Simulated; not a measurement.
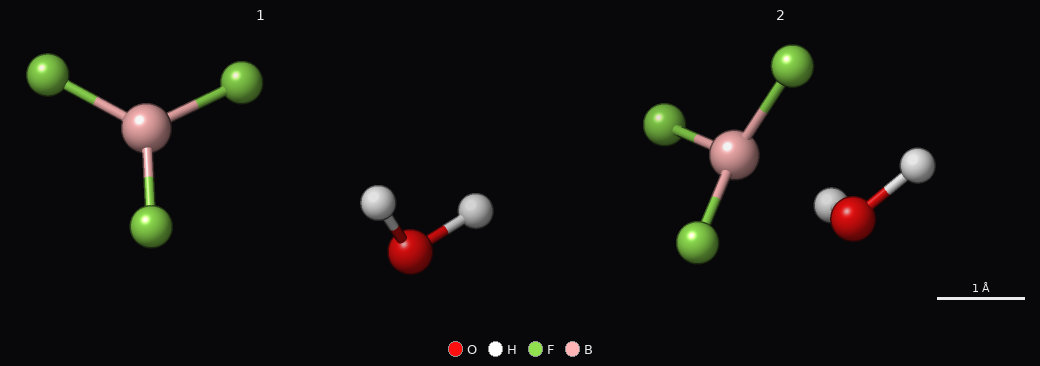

Two geometries of BH2OF3 (coarse preliminary run), drawn at one scale. One is the start of a relaxation, the other its converged end. A ball-and-stick model, seen at a tilt.

Level of theory: RKS PBE-D4/def2-SVP. Set-up: force threshold 0.03 eV/Å; at most 250 steps.

Which of the two is the end point?

Answer. Structure 2 is the relaxed one. Over 20 accepted moves (23 points after the start) the energy falls by 0.730 eV. Largest force component: 1.2 eV/Å at the start, 0.0048 eV/Å at the end. The line search rejected the trial steps at points 2, 18, 22 of the run. The forces were under the threshold at step 17, but the run went on from there. An H atom moves most after the best rigid fit: 1.90 Å. By element the largest moves are H 1.90 Å, F 1.80 Å, O 1.23 Å, B 0.93 Å. Among the contacts that change: B–O 3.943 → 1.801 Å, B–F 1.299 → 1.365 Å, H–O 0.959 → 0.980 Å. Among the angles between lasting bonds that change: F–B–F 120.0° → 116.0°, F–B–F 119.5° → 117.0°.

Limits of the set-up: the start holds two separate molecules, 2.3 Å apart at their closest, whose relative position is a soft coordinate.

Run time: the run behind this (7 atoms in its input) took 15 s (wall time) on 4 threads of Arm Neoverse V1. The command was `dft run in.yaml --threads 4 --pin off --events-out ev --progress --plain --max-ram 9574MiB`. The host was shared, so the time is rough. The program was a development build.
